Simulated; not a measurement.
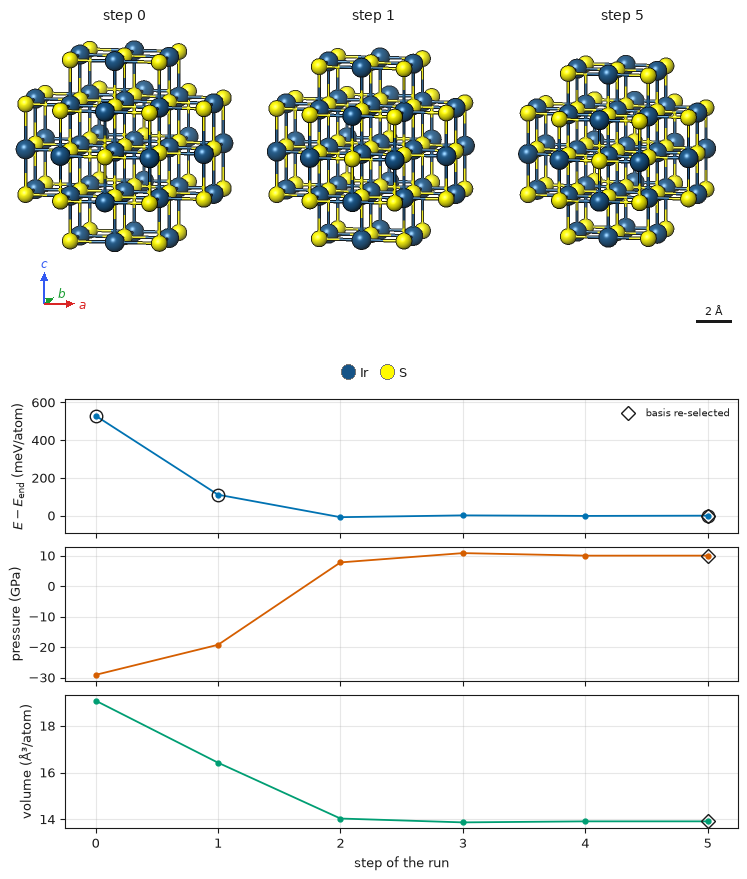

Frames of a relaxation of crystalline IrS (a generated structure, set up in Fm-3m), marked on the history of the run. Style: ball-and-stick. Shown: the conventional cell (4 times the calculation's cell), slightly off an axis. Lengths and directions refer to the drawn axes.

The run lets cell and atoms move.

These are results of Kohn-Sham DFT of a periodic cell, PBEsol, built-in PAW, not measurements.

The input:
```yaml
crystal:
  lattice:
    - [0.0, 2.67210594, 2.67210594]
    - [2.67210594, 0.0, 2.67210594]
    - [2.67210594, 2.67210594, 0.0]
  atoms:
    - { symbol: Ir, position: [0.0, 0.0, 0.0] }
    - { symbol: S, position: [0.5, 0.5, 0.5] }
hamiltonian:
  xc: pbesol
  pseudopotentials: { kind: paw }
kpoints:
  mp_grid: { grid: [9, 9, 9] }
scf:
  occupations: { method: fermi_dirac, width: 0.05 }
output:
  forces: true
  stress: true
  eigenvalues: true
relax:
  f_tol: 0.01
  max_steps: 40
  cell: { stress_tol: 0.05, p_target: 10.0 }
```

Launched with:
```bash
dft run input.yaml --threads 2 --pin off --max-ram 5632MiB --backend cpu --events-out ev --progress --plain --runs-dir out
```

What happens along the run?

Answer. Over 4 accepted moves (5 points after the start) the energy falls by 530 meV per atom. With the target pressure of 10 GPa, the enthalpy E + pV changes by −852 meV per atom. All forces vanish by symmetry, so only the cell relaxes. Pressure: −29.10 GPa at the start and 10.01 GPa at the end. At 1 point the geometry stayed and the basis and grid were re-selected for the new cell (energy shift of 1.3 meV per atom at most each time). No atom moves by more than 0.005 Å relative to the cell. The volume changes by −27.1 %, with a = b = c 5.344 → 4.810 Å (−10.0 %). Some distances before and after: Ir–S 2.672 → 2.405 Å. The space group stays Fm-3m (No. 225). From step 0 to 1: volume −13.9 %, energy −419 meV per atom. From step 1 to 5: volume −15.3 %, energy −111 meV per atom.

Cost: the PBEsol cell relaxation behind this (2 atoms in its input) took 4.8 s (wall time) on 2 threads of Arm Neoverse V1, with a peak memory of 0.31 GiB. The host was shared, and the program was a development build.
